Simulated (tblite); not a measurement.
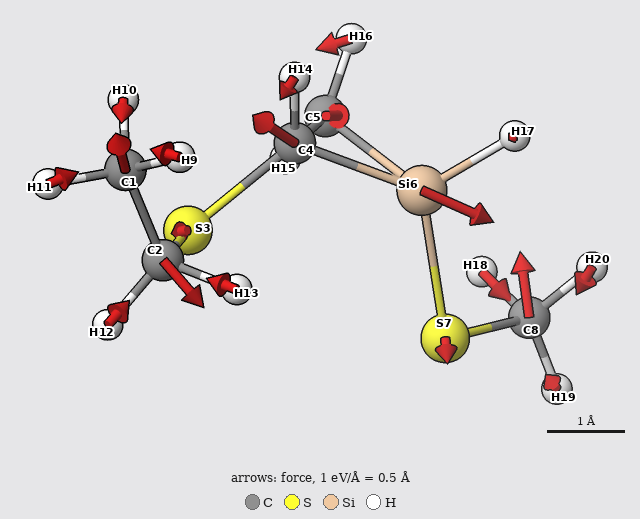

Starting geometry of C₅H₁₂S₂Si with the computed forces as red arrows. Style: ball-and-stick. Shown from a free direction.

Level of theory: GFN2-xTB geometry optimisation, gas phase (tblite 0.8.0). 

Question: What follows when this structure is relaxed?

Answer: It isn't relaxed: the largest force vector, on Si6, is 2.17 eV/Å. The final displacements have little in common with the starting forces (cosine between the two patterns 0.10). The energy falls by 0.804 eV in 184 geometry steps. The largest move after the best rigid fit is that of H10, 1.88 Å. By element the largest moves are H 1.88 Å, C 0.93 Å, S 0.81 Å, Si 0.49 Å. Some distances before and after: C4–Si6 1.833 → 1.892 Å, C8–H18 1.127 → 1.085 Å, C2–H13 1.130 → 1.092 Å, C4–C5 1.499 → 1.535 Å. Bond angles that change, for instance: Si6–C5–H16 112.2° → 121.9°, C2–S3–C4 109.3° → 100.7°, C5–Si6–S7 111.7° → 119.1°. Among other motions, torsion angles change about C1–C2 by about 60°, S3–C4 by about 45°.

Cost: the GFN2-xTB geometry optimisation behind this (20 atoms in its input) took 1.9 s of wall time on one thread of Arm Neoverse V1, with a peak memory of 0.18 GiB. The host was shared, so the time is rough.
